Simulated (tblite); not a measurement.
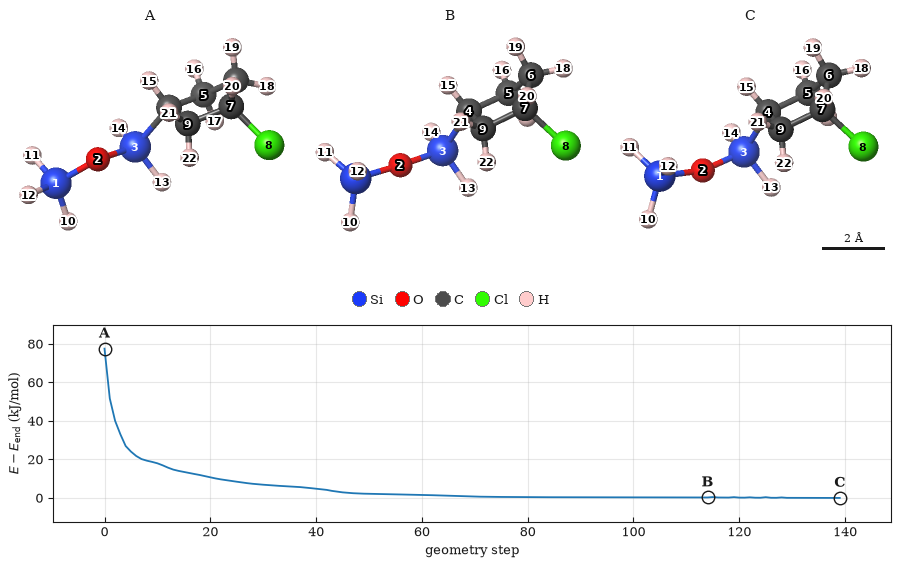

Frames of a relaxation of C$_{5}$H$_{13}$ClOSi$_{2}$, marked on the history of the run. Style: ball-and-stick. Shown from a free direction.

These are results of tblite, GFN2-xTB geometry optimisation, gas phase, not measurements. 

What happens along the run?

Answer. The atom that moves furthest after the best rigid fit is H12 (1.75 Å). By element the largest moves are H 1.75 Å, O 1.14 Å, Si 0.72 Å, C 0.40 Å, Cl 0.27 Å. Among the contacts that change: Si1–Si3 2.851 → 3.208 Å, Si1–O2 1.717 → 1.620 Å, O2–Si3 1.703 → 1.619 Å, C4–C9 1.490 → 1.543 Å. Bond angles that change, for instance: Si1–O2–Si3 112.9° → 164.3°, C9–C7–H20 106.2° → 113.3°, O2–Si3–H13 111.8° → 104.9°. Among other motions, torsion angles change about C6–C7 by about 20°. The energy falls by 77.5 kJ/mol in 139 geometry steps. Cost: 2.8 s on 1 thread of Arm Neoverse N1 (shared host). From step 0 to 114: H12 moves most (1.40 Å), energy −77.3 kJ/mol. From step 114 to 139: H12 moves most (0.37 Å), energy −0.24 kJ/mol.
